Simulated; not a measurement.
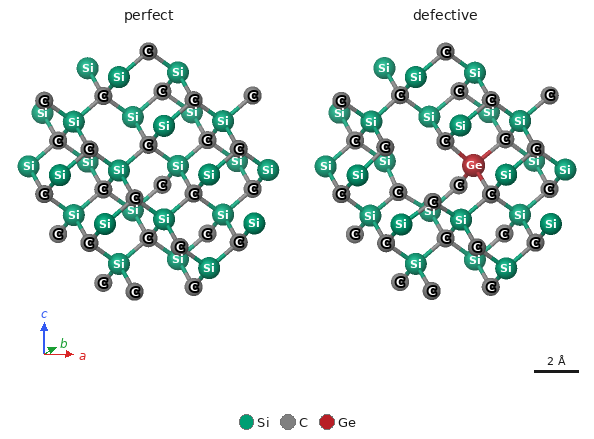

Left: perfect SiC. Right: the same region with a pair of point defects, after relaxing the atoms in a supercell of 64 sites. The picture is a ball-and-stick view of the atoms within 6.0 Å of one point, in a slice 5.0 Å thick across the line of sight, seen slightly off an axis.

The calculation used DFT, PBEsol, PAW, plane waves. (plane-wave cutoff 420 eV; k-point mesh 1 × 1 × 1; mesh shifted by (0.25, 0.25, 0.25); no spin polarisation) Fermi-Dirac smearing of 0.01 eV. The axes drawn are those of the host's conventional cell.

### Which defect is it?

A silicon atom is replaced by germanium and a silicon atom is taken out (a vacancy), the two sites 3.1 Å apart.

The charge state of the cell is 0.

### How does the lattice respond?

In the host the Si atom has 4 C at 1.89 Å; the Ge atom ends with 4 C at 1.92 to 1.99 Å. Around the empty Si site the host had 4 C at 1.89 Å; after relaxation the nearest atoms are 4 C at 1.98 to 2.10 Å. Of the host's atoms, a carbon atom moves furthest from its site, by 0.22 Å. The Ge atom itself moves 0.07 Å from where it was put.

A run of the PBEsol relaxation behind this (63 atoms in its input) took 27 s of wall time on 7 threads of Arm Neoverse V2. Command: `dft run in.yaml --threads 7 --pin off --max-ram 13300MiB --runs-dir r --events-out ev --progress --plain`. The machine was shared with other jobs. The program was a development build.
